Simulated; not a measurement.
# Be(10-11)/SrZrO3(001) interface (148 atoms): cost and accuracy of settings

Aim: see how far forces, energy and pressure of Be(10-11)/SrZrO3(001) interface (148 atoms) move when the settings change, and what each change costs. A setting counts as converged where the r.m.s. difference of forces stays under 1 % of the r.m.s. force.

Method: Kohn-Sham DFT, PBE, PAW (set soft_2), plane waves.

**1. The starting structure**

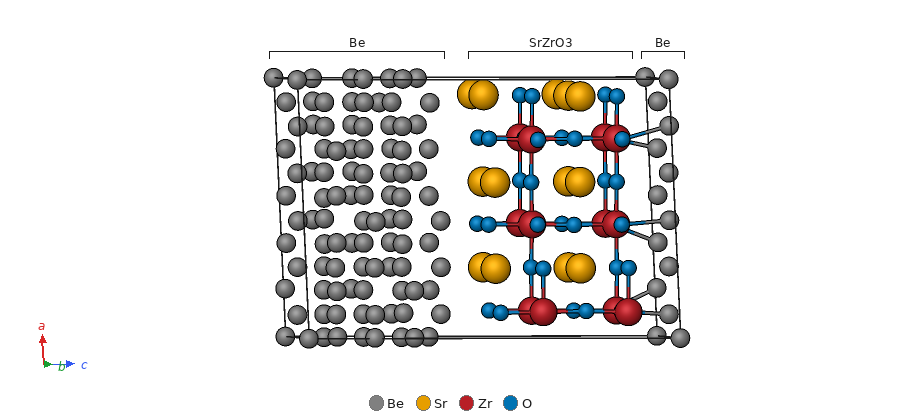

The starting structure, seen from the side, with the c axis across the page (beryllium grey, strontium orange, zirconium red, oxygen blue). Bonds to atoms that aren't drawn are left out. Some periodic images of atoms are drawn too.

The cell holds 148 atoms: 88 Be, 12 Sr, 12 Zr and 36 O. Its edges and angles: a = 12.965 Å, b = 8.200 Å, c = 17.901 Å, α = 90.0°, β = 90.0°, γ = 108.4°. It derives from Be and SrZrO3. Hcp Be(10-11), 4 repeat layers, 11 surface cells, strained -1.95 and +0.14 %; cubic perovskite-type SrZrO3(001), 2 layers, 6 cells, -0.00 and +0.00 %; outer planes 2.78 Å apart and 2.28 Å at the second interface of the periodic stack; not relaxed, displaced by a Gaussian of 0.02 Å. Regions: Be, 88 atoms (88 Be); SrZrO3, 60 atoms (12 Sr, 12 Zr and 36 O).

What the set-up can't give: The host structure and its lattice constant were typed by rule, without a check against the phase diagram.

**2. Plane-wave single point**

The first run fixes the reference, at a cutoff of 420 eV.

input.yaml

```yaml
crystal:
  lattice:
    - [12.9653, 0.0, 0.0]
    - [-2.59306, 7.77921, 0.0]
    - [0.0, 0.0, 17.90072]
  atoms:
    - { symbol: Be, position: [0.8191, 0.91118, 0.00014] }
    - { symbol: Be, position: [0.91169, 0.80184, 0.08201] }
    - { symbol: Be, position: [0.81534, 0.5221, 0.09756] }
    - { symbol: Be, position: [0.81727, 0.86926, 0.17975] }
    - { symbol: Be, position: [0.91034, 0.69206, 0.19576] }
    - { symbol: Be, position: [0.81925, 0.48696, 0.27596] }
    - { symbol: Be, position: [0.81783, 0.7602, 0.29159] }
    - { symbol: Be, position: [0.90761, 0.653, 0.37527] }
    - { symbol: Be, position: [0.63714, 0.8158, 0.99927] }
    - { symbol: Be, position: [0.73082, 0.70721, 0.08191] }
    - { symbol: Be, position: [0.63807, 0.43222, 0.09599] }
    - { symbol: Be, position: [0.63445, 0.77794, 0.17996] }
    - { symbol: Be, position: [0.72929, 0.59632, 0.19461] }
    - { symbol: Be, position: [0.63512, 0.39682, 0.27558] }
    - { symbol: Be, position: [0.63458, 0.66739, 0.29273] }
    - { symbol: Be, position: [0.72816, 0.56274, 0.37222] }
    - { symbol: Be, position: [0.45264, 0.72864, 0.00089] }
    - { symbol: Be, position: [0.54028, 0.61581, 0.08103] }
    - { symbol: Be, position: [0.45809, 0.34593, 0.09644] }
    - { symbol: Be, position: [0.45223, 0.69072, 0.18106] }
    - { symbol: Be, position: [0.55074, 0.51489, 0.19483] }
    - { symbol: Be, position: [0.45647, 0.31426, 0.27493] }
    - { symbol: Be, position: [0.45645, 0.57442, 0.29232] }
    - { symbol: Be, position: [0.54594, 0.46806, 0.373] }
    - { symbol: Be, position: [0.27349, 0.63745, 0.99988] }
    - { symbol: Be, position: [0.36156, 0.52556, 0.0825] }
    - { symbol: Be, position: [0.27352, 0.25149, 0.09563] }
    - { symbol: Be, position: [0.27388, 0.59864, 0.17971] }
    - { symbol: Be, position: [0.36471, 0.41976, 0.19476] }
    - { symbol: Be, position: [0.26991, 0.21714, 0.27584] }
    - { symbol: Be, position: [0.27202, 0.48217, 0.29018] }
    - { symbol: Be, position: [0.36503, 0.37782, 0.37389] }
    [... 110 atom lines left out ...]
    - { symbol: O, position: [0.59886, 0.58991, 0.64211] }
    - { symbol: Sr, position: [0.60042, 0.3381, 0.75781] }
    - { symbol: Zr, position: [0.43626, 0.50646, 0.87075] }
    - { symbol: O, position: [0.43346, 0.51145, 0.75732] }
    - { symbol: O, position: [0.4341, 0.2602, 0.87254] }
    - { symbol: O, position: [0.60051, 0.60014, 0.8717] }
kpoints:
  mp_grid: { grid: [2, 3, 1] }
hamiltonian:
  xc: pbe
scf:
  occupations: { method: fermi_dirac, width: 0.1 }
output:
  forces: true
  stress: true
  populations: intrinsic
  dos:
    method: { smearing: { sigma: 0.1 } }
    de: 0.1
    projected:
      site_lists:
        Be: [Be]
        O: [O]
        Sr: [Sr]
        Zr: [Zr]
        SrZrO3: [88, 89, 90, 91, 92, 93, 94, 95, 96, 97, 98, 99, 100, 101, 102, 103, 104, 105, 106, 107, 108, 109, 110, 111, 112, 113, 114, 115, 116, 117, 118, 119, 120, 121, 122, 123, 124, 125, 126, 127, 128, 129, 130, 131, 132, 133, 134, 135, 136, 137, 138, 139, 140, 141, 142, 143, 144, 145, 146, 147]
  eigenvalues: true
  write_density: true
  write_potential: true
  volumetric_format: npy
  elf: true
```

The run is started by

```
$ dft run input.yaml --threads 4 --pin off --max-ram 8192MiB --backend cpu --events-out ev --progress --plain --runs-dir out
```

Numbers of over 12 decimals in the logs are rounded to 6 here.

Output:

```text
Engine: dft, x86_64-unknown-linux-gnu
Pseudopotentials: kind: paw
Pseudopotential: Be, paw, valence charge 2, recommended cutoff 420 eV (normal), Be.paw
Pseudopotential: Sr, paw, valence charge 10, recommended cutoff 420 eV (normal), Sr.paw
Pseudopotential: Zr, paw, valence charge 12, recommended cutoff 420 eV (normal), Zr.paw
Pseudopotential: O, paw, valence charge 6, recommended cutoff 420 eV (normal), O.paw
Functional definition: PBE
  parameter kappa = 0.804
  parameter beta = 0.066725
  exchange = pbe_x(kappa = kappa, mu = beta*pi^2/3)
  correlation = pbe_c(beta = beta)
Crystal: 148 atoms, lattice volume = 1805.463 Å³
Basis set: ecut = 420 eV, 35283 PW (Γ), exchange–correlation on 180×120×240 points (8 copies of the dense FFT grid, shifted against one another)
Bands: 476, of which v1, the nominal top of the filled ones, is band 328 counted from 1 (327 counted from 0)
Symmetry: 1 space group operations
Space group: P1 (ITA 1), of the structure as read, at distance tolerance 1.2e-4 Å
k-points: 4 of 6 (time reversal used)
Non-local potential: Be, projectors of the file, l = 0: 2, l = 1: 2, l = 2: 1
Non-local potential: Sr, projectors of the file, l = 0: 3, l = 1: 2, l = 2: 2
Non-local potential: Zr, projectors of the file, l = 0: 3, l = 1: 2, l = 2: 2, l = 3: 2
Non-local potential: O, projectors of the file, l = 0: 2, l = 1: 2, l = 2: 1
PAW form: soft (Blöchl's): semilocal exchange-correlation on the pseudo side does not see the compensation charge
PAW one-centre angular grid: Be, 110 points (default); XC on 64 Gauss nodes
PAW one-centre angular grid: Sr, 110 points (default); XC on 64 Gauss nodes
PAW one-centre angular grid: Zr, 590 points (default); XC on 64 Gauss nodes
PAW one-centre angular grid: O, 110 points (default); XC on 64 Gauss nodes
Initial density: superposition of atomic densities (neutral atoms: chi_scale 0, normalization atom), corrected by the library's trained network
Initial wavefunctions: pseudopotential atomic-orbital guess
Functional: x = pbe(κ = 0.804, μ = 0.219515), c = pbe(β = 0.066725)
SCF iter   1: F=—  HF=-121386.155068 eV  |F-HF|=—  |Δ(HF+E_count)|=         —  Δρ=4.89e-3  dr2=6.76e0  ethr=1.77e-3  ⟨swp⟩=9.5  Hψ=12373  notcnv=0  defer=317
preconditioner: auto → Kerker (q_TF=auto, 2.305 Å⁻¹)  [metal: Δε(μ)=0.067 eV  Ē_g=11.241 eV  σ=0.100 eV  W_gap=0.16  n_scr=362 (ndim 8)  ℏωp=20.2 eV  f_vac=0.002  D(μ)=27.97/eV (n_scr^D=148)]
SCF iter   2: F=—  HF=-121385.969458 eV  |F-HF|=—  |Δ(HF+E_count)|=   1.86e-1  Δρ=2.76e-3  dr2=3.09e0  ethr=1.03e-3  ⟨swp⟩=1.0  Hψ=2192  notcnv=0  defer=340
SCF iter   3: F=—  HF=-121385.818293 eV  |F-HF|=—  |Δ(HF+E_count)|=   1.51e-1  Δρ=9.50e-4  dr2=8.17e-1  ethr=4.71e-4  ⟨swp⟩=1.0  Hψ=1518  notcnv=0  defer=340
SCF iter   4: F=—  HF=-121385.747744 eV  |F-HF|=—  |Δ(HF+E_count)|=   7.05e-2  Δρ=8.83e-4  dr2=2.81e-1  ethr=1.25e-4  ⟨swp⟩=2.0  Hψ=1539  notcnv=0  defer=341
SCF iter   5: F=—  HF=-121385.703735 eV  |F-HF|=—  |Δ(HF+E_count)|=   4.40e-2  Δρ=7.05e-4  dr2=5.42e-2  ethr=4.29e-5  ⟨swp⟩=1.2  Hψ=2193  notcnv=0  defer=362
SCF iter   6: F=—  HF=-121385.694274 eV  |F-HF|=—  |Δ(HF+E_count)|=   9.46e-3  Δρ=2.74e-4  dr2=5.63e-3  ethr=8.26e-6  ⟨swp⟩=2.0  Hψ=2132  notcnv=0  defer=362
SCF iter   7: F=—  HF=-121385.693354 eV  |F-HF|=—  |Δ(HF+E_count)|=   9.20e-4  Δρ=1.64e-4  dr2=1.59e-3  ethr=8.58e-7  ⟨swp⟩=2.0  Hψ=2479  notcnv=0  defer=362
SCF iter   8: F=—  HF=-121385.693131 eV  |F-HF|=—  |Δ(HF+E_count)|=   2.22e-4  Δρ=8.26e-5  dr2=3.03e-4  ethr=2.42e-7  ⟨swp⟩=2.0  Hψ=2338  notcnv=0  defer=362
SCF iter   9: F=—  HF=-121385.693079 eV  |F-HF|=—  |Δ(HF+E_count)|=   5.25e-5  Δρ=2.78e-5  dr2=4.14e-5  ethr=4.63e-8  ⟨swp⟩=2.0  Hψ=2525  notcnv=0  defer=362
SCF iter  10: F=—  HF=-121385.694230 eV  |F-HF|=—  |Δ(HF+E_count)|=   1.15e-3  Δρ=1.32e-5  dr2=4.59e-6  ethr=6.32e-9  ⟨swp⟩=2.0  Hψ=3227  notcnv=0  defer=370
SCF iter  11: F=—  HF=-121385.694230 eV  |F-HF|=—  |Δ(HF+E_count)|=   4.08e-7  Δρ=5.29e-6  dr2=1.06e-6  ethr=7.00e-10  ⟨swp⟩=2.0  Hψ=2480  notcnv=0  defer=370
SCF iter  12: F=—  HF=-121385.694230 eV  |F-HF|=—  |Δ(HF+E_count)|=   6.76e-8  Δρ=1.86e-6  dr2=4.55e-7  ethr=1.61e-10  ⟨swp⟩=2.0  Hψ=2401  notcnv=0  defer=370
SCF iter  13: F=—  HF=-121385.694230 eV  |F-HF|=—  |Δ(HF+E_count)|=   2.47e-8  Δρ=1.00e-6  dr2=2.01e-7  ethr=6.94e-11  ⟨swp⟩=2.0  Hψ=1675  notcnv=0  defer=370
SCF iter  14: F=-121385.694230 eV  HF=-121385.694230 eV  |F-HF|=3.80e-8  |Δ(HF+E_count)|=   2.82e-8  Δρ=6.39e-7  dr2=4.37e-8  ethr=1.52e-11  ⟨swp⟩=23.5  Hψ=17936  notcnv=0
SCF 1 converged in 14 iterations: F = -121385.694230 eV  dr2 = 4.37e-8
  greatest PAW one-centre occupation: 0.995 electrons in one spin orbital (limit 2), on the Zr atom at site 99 (counted from 0), in its partial waves of l = 0
SCF converged after 14 iterations
Free energy (F): -121385.694230 eV
Harris-Foulkes:  -121385.694230 eV  (|F-HF|=3.80e-8)
Internal energy: -121384.818600 eV  (E = F + TS)
E sigma→0 (E₀):  -121385.256415 eV
Entropy (-TS):   -0.875630 eV (-5.916 meV/atom)
Fermi energy:    7.582570 eV
--- Per-component energies (eV) ---
  E_band       = -2952.747977
  E_kinetic    = 15021.734005
  E_local      = -103796.794763  (includes V_loc(G=0)·N_el)
  E_nonlocal   = 5457.389297
  E_hartree    = 46317.915519
  E_xc         = -8402.007693
  E_vxc        = -9435.243171  (∫ρ·V_xc dr)
  E_paw        = -78695.326214  (= ΣΔE_a)
  E_vpaw       = -2835.720214  (= ΣTr[D̂ρ^β])
  E_aug_tail   = 0.088361  (compensation charges beyond the density's cutoff)
  E_ewald      = 2712.182889
  E_smearing   = -0.875630  (= −TS)
  E_closure    = 0.000000  (closes the sum)
  Σ components = -121385.694230   (vs F -121385.694230, Δ=0.00e0)
--- Forces (eV/Å), atoms counted from 1 ---
  atom   1  Be    -0.33243078     0.12976664     0.50592390
  atom   2  Be    -0.05715825    -0.10166617    -0.40896184
  atom   3  Be     0.52010082     0.24838053    -0.23723149
  atom   4  Be     0.09019837     0.18487903    -0.34370397
  atom   5  Be    -0.07946089    -0.25347210     0.15011777
  atom   6  Be    -0.18608766     0.17811825     0.22259790
  atom   7  Be     0.07406220    -0.21695068     0.26228243
  atom   8  Be     0.12482100     0.11663212    -1.22159821
  atom   9  Be     0.02029863    -0.21431559     0.67874232
  atom  10  Be    -0.44730749     0.24975149    -0.69184401
  atom  11  Be    -0.28470931     0.31194296    -0.27120060
  atom  12  Be     0.29169168     0.19685649    -0.47468826
  atom  13  Be    -0.18617761     0.15728229     0.21936711
  atom  14  Be     0.25805940     0.03906461     0.10711266
[...]
atom 147  O      0.04201403    -0.04692638     0.39858051
  atom 148  O      0.37689546    -0.03889650    -0.15499225
  max |Σ_I F_I| component: 9.57e-4 eV/Å
--- Stress (GPa, compression-positive) ---
        1.590210       0.324576       0.310504
        0.324576       0.922995      -0.979538
        0.310504      -0.979538      -3.044226
  P = ⅓ Tr σ = -0.1770 GPa (-1.770 kbar)
--- Band table (eV) ---
  k-point 0: bands = ["-41.8032", "-41.7674", "-41.7147", "-41.6673", [... 460 levels ...], "13.3130", "13.3254", "13.3878", "13.4229", "13.4367", "13.4701", "13.5287", "13.5396", "13.5743", "13.5977", "13.6104", "13.6496"]
[...]
--- intrinsic populations: 148 sites ---
  site symbol       q [e]
     0     Be      1.8149
     1     Be      1.8392
     2     Be      1.8266
[...]
147      O      6.9569
  spilling = -0.000000 (of n_electrons = 656.000000)
```

It took 4.3 min on 4 threads of Intel Xeon Platinum 8488C (Sapphire Rapids), shared host; peak memory 5.4 GiB; 16 min of CPU time.

Reading the cycles: dr2 is the Hartree energy of the density residual (eV), the measure of convergence; HF is the Harris–Foulkes estimate of the energy, which meets the free energy F at convergence.

The program notes that it cut back its work space to fit the memory limit.

Read from the output:

```yaml
free_energy: -121385.6942 eV
free_energy_per_atom: -820.1736 eV/atom
scf_cycles: 14
pressure: -0.177 GPa
r_m_s_force_component: 0.5306 eV/Å
longest_force: 3.213 eV/Å
fermi_energy: 7.583 eV
levels_partly_filled_by_over_2_per_cent: 40
```

The r.m.s. force component of 0.53 eV/Å and the pressure of -0.18 GPa set the scale for the differences below.

**3. Cutoff 300 eV**

The basis is cut, and this run measures the price in accuracy. It goes from 420 to 300 eV.

input.yaml: that of step 2 with these lines changed.

```diff
@@ -18,3 +18,3 @@
   dos:
-    method: { smearing: { sigma: 0.1 } }
+    method: { smearing: { sigma: 0.08 } }
     de: 0.1
@@ -28,5 +28,3 @@
   eigenvalues: true
-  write_density: true
-  write_potential: true
-  volumetric_format: npy
-  elf: true
+basis:
+  ecutwfc: "300 eV"
```

Output:

```text
Warning: basis.ecutwfc = 300 eV is below the records' recommended 420 eV, and the density's cutoff is lower with it unless basis.ecutrho_ratio is high enough to keep the records' density cutoff: compare with a run at a higher cutoff
[...]
Crystal: 148 atoms, lattice volume = 1805.463 Å³
Basis set: ecut = 300 eV, 21363 PW (Γ), exchange–correlation on 150×96×216 points (8 copies of the dense FFT grid, shifted against one another)
Bands: 476, of which v1, the nominal top of the filled ones, is band 328 counted from 1 (327 counted from 0)
Symmetry: 1 space group operations
[...]
k-points: 4 of 6 (time reversal used)
[...]
SCF iter   1: F=—  HF=-121368.427132 eV  |F-HF|=—  |Δ(HF+E_count)|=         —  Δρ=1.24e-2  dr2=6.74e0  ethr=1.77e-3  ⟨swp⟩=9.2  Hψ=12230  notcnv=0  defer=285
[...]
SCF iter  14: F=-121368.045268 eV  HF=-121368.045268 eV  |F-HF|=4.73e-8  |Δ(HF+E_count)|=   1.30e-8  Δρ=5.49e-7  dr2=5.14e-8  ethr=1.52e-11  ⟨swp⟩=3.0  Hψ=4217  notcnv=0
SCF 1 converged in 14 iterations: F = -121368.045268 eV  dr2 = 5.14e-8
[...]
SCF converged after 14 iterations
Free energy (F): -121368.045268 eV
[...]
Internal energy: -121367.169598 eV  (E = F + TS)
E sigma→0 (E₀):  -121367.607433 eV
Entropy (-TS):   -0.875670 eV (-5.917 meV/atom)
Fermi energy:    7.586312 eV
[...]
--- Forces (eV/Å), atoms counted from 1 ---
  atom   1  Be    -0.33819996     0.13121863     0.49112771
  atom   2  Be    -0.05747551    -0.10320537    -0.40743055
  atom   3  Be     0.52456078     0.24981052    -0.23873555
  atom   4  Be     0.09018321     0.18710220    -0.34464736
  atom   5  Be    -0.07993533    -0.25648289     0.14807671
  atom   6  Be    -0.18755885     0.18081177     0.22467498
  atom   7  Be     0.07458546    -0.21729637     0.26349669
  atom   8  Be     0.12736350     0.11491642    -1.22017337
  atom   9  Be     0.02075266    -0.21373684     0.67958768
  atom  10  Be    -0.45172003     0.25137295    -0.69283731
  atom  11  Be    -0.28694556     0.31384808    -0.27177954
  atom  12  Be     0.29360940     0.19733064    -0.47675547
  atom  13  Be    -0.18667837     0.15728020     0.22047113
  atom  14  Be     0.25933109     0.04068234     0.10831766
[...]
atom 147  O      0.02174962    -0.00892893     0.42530337
  atom 148  O      0.33567563    -0.03641074    -0.13599435
  max |Σ_I F_I| component: 1.10e-3 eV/Å
--- Stress (GPa, compression-positive) ---
        1.507727       0.346958       0.313044
        0.346958       0.772310      -0.985221
        0.313044      -0.985221      -2.993044
  P = ⅓ Tr σ = -0.2377 GPa (-2.377 kbar)
--- Band table (eV) ---
[...]
--- intrinsic populations: 148 sites ---
  site symbol       q [e]
     0     Be      1.8147
     1     Be      1.8389
     2     Be      1.8263
[...]
147      O      6.9611
  spilling = -0.000000 (of n_electrons = 656.000000)
```

Wall time 2.4 min (4 threads); peak memory 5.2 GiB; 9.2 min of CPU time.

The program notes that the cutoff lies under the one recommended for these potentials.

Forces differ from the reference by 18 meV/Å r.m.s., 3.4 % of their size, over a tolerance of 1 %; the energy by +119 meV/atom and the pressure by -0.061 GPa. The setting is coarser than the default on purpose.

**4. Functional revPBE**

This functional strengthens the gradient correction of exchange, which tends to weaken binding against PBE.

This step: Kohn-Sham DFT, revPBE, PAW (set soft_2), plane waves.

input.yaml: that of step 3 with these lines changed.

```diff
@@ -10,3 +10,3 @@
 hamiltonian:
-  xc: pbe
+  xc: revpbe
 scf:
@@ -16,5 +16,5 @@
   stress: true
-  populations: intrinsic
+  populations: true
   dos:
-    method: { smearing: { sigma: 0.08 } }
+    method: { smearing: { sigma: 0.15 } }
     de: 0.1
@@ -28,3 +28 @@
   eigenvalues: true
-basis:
-  ecutwfc: "300 eV"
```

Output:

```text
[...]
Crystal: 148 atoms, lattice volume = 1805.463 Å³
Basis set: ecut = 420 eV, 35283 PW (Γ), exchange–correlation on 180×120×240 points (8 copies of the dense FFT grid, shifted against one another)
Bands: 476, of which v1, the nominal top of the filled ones, is band 328 counted from 1 (327 counted from 0)
Symmetry: 1 space group operations
[...]
k-points: 4 of 6 (time reversal used)
[...]
SCF iter   1: F=—  HF=-121607.251410 eV  |F-HF|=—  |Δ(HF+E_count)|=         —  Δρ=5.55e-3  dr2=6.99e0  ethr=1.77e-3  ⟨swp⟩=9.2  Hψ=12281  notcnv=0  defer=319
[...]
SCF iter  13: F=—  HF=-121606.789717 eV  |F-HF|=—  |Δ(HF+E_count)|=   4.47e-8  Δρ=1.79e-6  dr2=4.68e-7  ethr=1.80e-10  ⟨swp⟩=2.0  Hψ=1766  notcnv=0  defer=378
SCF iter  14: F=-121606.789717 eV  HF=-121606.789717 eV  |F-HF|=7.88e-8  |Δ(HF+E_count)|=   5.38e-8  Δρ=1.03e-6  dr2=9.76e-8  ethr=1.52e-11  ⟨swp⟩=16.5  Hψ=13536  notcnv=0
SCF 1 converged in 14 iterations: F = -121606.789717 eV  dr2 = 9.76e-8
[...]
SCF converged after 14 iterations
Free energy (F): -121606.789717 eV
[...]
Internal energy: -121605.921245 eV  (E = F + TS)
E sigma→0 (E₀):  -121606.355481 eV
Entropy (-TS):   -0.868471 eV (-5.868 meV/atom)
Fermi energy:    7.682190 eV
[...]
Σ components = -121606.789717   (vs F -121606.789717, Δ=0.00e0)
--- Forces (eV/Å), atoms counted from 1 ---
  atom   1  Be    -0.33039205     0.14460126     0.48833797
  atom   2  Be    -0.05207563    -0.11982522    -0.44383531
  atom   3  Be     0.53302576     0.26298376    -0.25861319
  atom   4  Be     0.08864680     0.19298738    -0.35215914
[...]
atom 148  O      0.37765859    -0.04197139    -0.12557004
  max |Σ_I F_I| component: 1.54e-3 eV/Å
--- Stress (GPa, compression-positive) ---
        3.864098       0.337589       0.322295
        0.337589       3.159147      -1.017106
        0.322295      -1.017106      -1.030287
  P = ⅓ Tr σ = 1.9977 GPa (19.977 kbar)
--- Band table (eV) ---
[...]
--- Löwdin populations: 148 sites ---
  site symbol       q [e]
     0     Be      1.1696
     1     Be      1.2811
     2     Be      1.3088
[...]
147      O      6.8038
  spilling = 0.099686 (of n_electrons = 656.000000)
```

Elapsed: 4.1 min, on 4 threads; peak memory 5.5 GiB; 15 min of CPU time.

Forces differ from the reference by 24 meV/Å r.m.s., 4.5 % of their size; the pressure by +2.2 GPa.

(Part 1 of 3 ends here.)

[Logs are printed without paths, hosts, clocks, repeated set-up lines and the standing remarks that a program may print on its own settings, such as how far it seeks lower states.]

[Hosts, paths, dates, database ids (printed as entryN), source tags and the programs' standing remarks are cut or masked in the printed files.]
